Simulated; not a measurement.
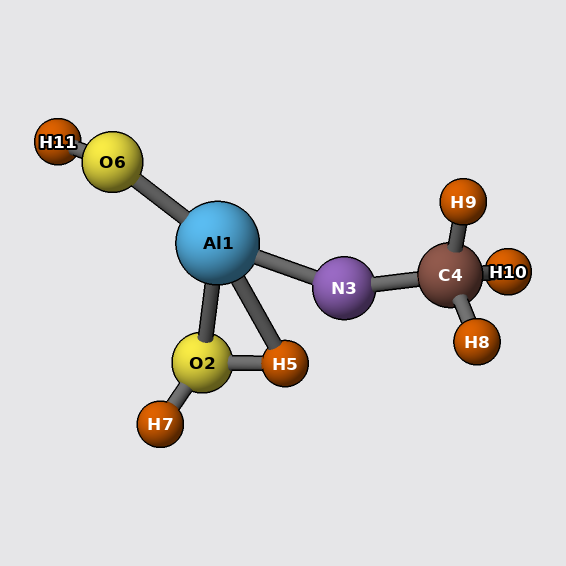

The questions are on Mulliken charges. Geometry: start. Level of theory: RKS PBE0-D4/def2-SVP.

List the Mulliken charges.

| atom | value (e) |
| --- | --- |
| Al1 | 0.68 |
| O2 | −0.36 |
| N3 | −0.60 |
| C4 | 0.10 |
| H5 | 0.23 |
| O6 | −0.47 |
| H7 | 0.21 |
| H8 | 0.01 |
| H9 | 0.01 |
| H10 | 0.01 |
| H11 | 0.19 |

Mulliken values depend strongly on the basis set and can even reverse the polarity of a bond.

Time and hardware: the PBE0-D4/def2-SVP run behind this (11 atoms in its input) needed 59 s on 4 threads of Arm Neoverse V1. The host was shared with other jobs. The program was a development build.
